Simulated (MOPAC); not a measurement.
**CH3KO (SMILES C[O][K]) at PM6-D3H4X**

Aim: the vertical ionisation energy of CH3KO at PM6-D3H4X, from 2 runs. 

The calculation is run with MOPAC 23.2.5.

2 further runs of the same task are left out: 1 that didn't finish, 1 set aside as unsound or not needed.

## (1) The system as given

CH3KO has 6 atoms, charge 0, and is taken as a singlet. As SMILES, `C[O][K]`. The shape was relaxed beforehand at PM6-D3H4X.

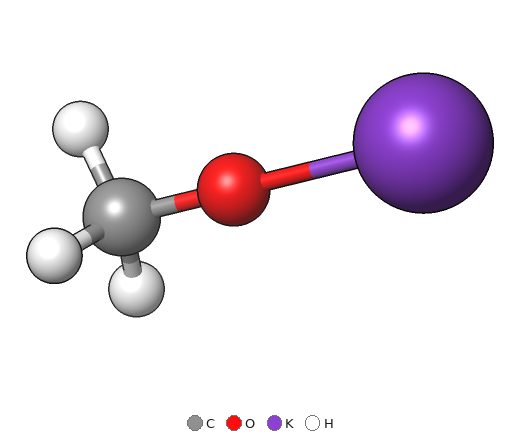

The structure, seen from a chosen angle (carbon grey, oxygen red, potassium purple, hydrogen white).

## (2) Vibrational wavenumbers at PM6-D3H4X

Input file calc.mop:

```
PM6-D3H4X THERMO(298,398,100) FORCE AUX(PRECISION=6) THREADS=1
CH3KO frequencies

C     -0.208679 +1     0.571557 +1    -0.161432 +1
O      0.253254 +1    -0.660348 +1     0.159669 +1
K      1.037011 +1    -2.748876 +1     0.705448 +1
H     -1.232846 +1     0.717932 +1     0.274284 +1
H      0.482730 +1     1.354810 +1     0.249311 +1
H     -0.263981 +1     0.676638 +1    -1.277715 +1
```

Command:

```bash
$ mopac calc.mop
```

calc.out:

```text
MOPAC v23.2.5
PM6-D3H4X CALCULATION RESULTS
[...]
           Empirical Formula: C H3 O K  =     6 atoms
      MOLECULAR POINT GROUP   :   C3v
[...]
 DIPOLE           X         Y         Z       TOTAL
 POINT-CHG.     7.144     0.005     0.000     7.144
 HYBRID         0.195     0.000     0.000     0.195
 SUM            7.339     0.005     0.000     7.339
          GRADIENT NORM =   0.03594
[...]
          ZERO POINT ENERGY      23.046 KCAL/MOL
[...]
 FREQUENCY            95.10         C 1 -- O 2         +28.3% (483.8%)      0.0%
[...]
 FREQUENCY           253.78         O 2 -- K 3         +19.4% (205.1%)    100.0%
[...]
 FREQUENCY          1357.10         C 1 -- H 4         +49.3% ( 62.2%)      0.2%
[...]
 FREQUENCY          1426.64         C 1 -- H 6         +30.5% ( 53.8%)      1.5%
[...]
 FREQUENCY          2597.69         C 1 -- H 6         +57.2% ( 78.5%)     99.1%
[...]
 FREQUENCY          2776.67         C 1 -- H 5         +33.3% ( 54.0%)     98.9%
[...]
   TEMP. (K)   PARTITION FUNCTION   H.O.F.    ENTHALPY  HEAT CAPACITY ENTROPY
                                   KCAL/MOL   CAL/MOLE    CAL/K/MOL  CAL/K/MOL
 298.00  VIB.     0.1059D+02                  1284.2562     6.6539     8.9996
         ROT.     0.8066D+04                   888.2803     2.9808    20.8564
         INT.     0.8543D+05                  2172.5365     9.6347    29.8560
         TRA.     0.5678D+27                  1480.4672     4.9680    38.6582
         TOT.                      -39.384    3653.0037    14.6027    68.5142
 298.00  VIB.     0.1059D+02                  1284.2562     6.6539     8.9996
         ROT.     0.8066D+04                   888.2803     2.9808    20.8564
[...]
           FORCE CONSTANT IN CARTESIAN COORDINATES (Millidynes/A)
    ATOM   CHEMICAL       X               Y               Z
   NUMBER   SYMBOL  FORCE CONSTANT  FORCE CONSTANT  FORCE CONSTANT
      1       C        7.738125        5.866439        5.866439
      2       O        7.992438        0.666697        0.666695
      3       K        0.658968        0.010539        0.010539
      4       H        1.219644        0.679986        3.539953
      5       H        1.220241        2.510260        1.709082
      6       H        1.218720        3.139825        1.081037
[...]
 * JOB ENDED NORMALLY *
[...]
```

Run time: 0.06 s. Hardware: 1 thread of Arm Neoverse V1, shared host.

## (3) The doublet cation: the energy at PM6-D3H4X

Input file input.mop:

```
disp charge=1 uhf 1scf pm6-d3h4x threads=1 aux(precision=6)
CH3KO, PM6-D3H4X

C     -0.208679 +1     0.571557 +1    -0.161432 +1
O      0.253254 +1    -0.660348 +1     0.159669 +1
K      1.037011 +1    -2.748876 +1     0.705448 +1
H     -1.232846 +1     0.717932 +1     0.274284 +1
H      0.482730 +1     1.354810 +1     0.249311 +1
H     -0.263981 +1     0.676638 +1    -1.277715 +1
```

Command:

```bash
$ mopac input.mop
```

input.out:

```text
MOPAC v23.2.5
PM6-D3H4X CALCULATION RESULTS
[...]
           Empirical Formula: C H3 O K  =     6 atoms
      MOLECULAR POINT GROUP   :   C3v
[...]
     SCF FIELD WAS ACHIEVED
[...]
                              SUM =        106.64146 KCAL/MOL = FINAL HEAT OF FORMATION
          TOTAL ENERGY            =       -453.13480 EV
          ELECTRONIC ENERGY       =       -960.93029 EV
          CORE-CORE REPULSION     =        507.79548 EV
          COSMO AREA              =        156.57 SQUARE ANGSTROMS
          COSMO VOLUME            =        169.78 CUBIC ANGSTROMS
          IONIZATION POTENTIAL    =         13.669976 EV
          ALPHA SOMO LUMO (EV)    =        -14.861 -3.250
          BETA  SOMO LUMO (EV)    =        -13.670 -5.751
          NO. OF ALPHA ELECTRONS  =          7
          NO. OF BETA  ELECTRONS  =          6
          MOLECULAR WEIGHT        =         70.1324         POINT GROUP:  C3v
[...]
                             CARTESIAN COORDINATES
   1    C       -0.208679000     0.571557000    -0.161432000
   2    O        0.253254000    -0.660348000     0.159669000
   3    K        1.037011000    -2.748876000     0.705448000
   4    H       -1.232846000     0.717932000     0.274284000
   5    H        0.482730000     1.354810000     0.249311000
   6    H       -0.263981000     0.676638000    -1.277715000
           Empirical Formula: C H3 O K  =     6 atoms
      MOLECULAR POINT GROUP   :   C3v
[...]
              NET ATOMIC CHARGES AND DIPOLE CONTRIBUTIONS
  ATOM NO.   TYPE          CHARGE      No. of ELECS.   s-Pop       p-Pop
    1          C          -0.236570        4.2366     1.10608     3.13049
    2          O          -0.248053        6.2481     1.84431     4.40375
    3          K           0.889197        0.1108     0.00006     0.11074
    4          H           0.195932        0.8041     0.80407
    5          H           0.169738        0.8303     0.83026
    6          H           0.229755        0.7702     0.77024
 DIPOLE           X         Y         Z       TOTAL
 POINT-CHG.     0.494    -1.652     0.178     1.733
 HYBRID         0.074    -0.216     0.040     0.231
 SUM            0.567    -1.867     0.219     1.964
[...]
                    (S**2)  =    0.759617
[...]
 * JOB ENDED NORMALLY *
[...]
```

Wall time 0.04 s (1 thread of Arm Neoverse V1, shared host).

## (4) Results

Level: PM6-D3H4X.

```
                                          quantity           value
               run 2, PM6-D3H4X: heat of formation  -39.4 kcal/mol
                      doublet cation: total energy    -16.65240 Eh
        doublet cation: HOMO energy (over α and β)       -13.67 eV
        doublet cation: LUMO energy (over α and β)        -5.75 eV
                 doublet cation: dispersion energy    -0.54 kJ/mol
                 doublet cation: heat of formation  106.6 kcal/mol
                              doublet cation: ⟨S²⟩           0.760
vertical ionisation energy (to the doublet cation)        6.332 eV
```

What this shows: The vertical ionisation energy comes to 6.33 eV (146 kcal/mol).
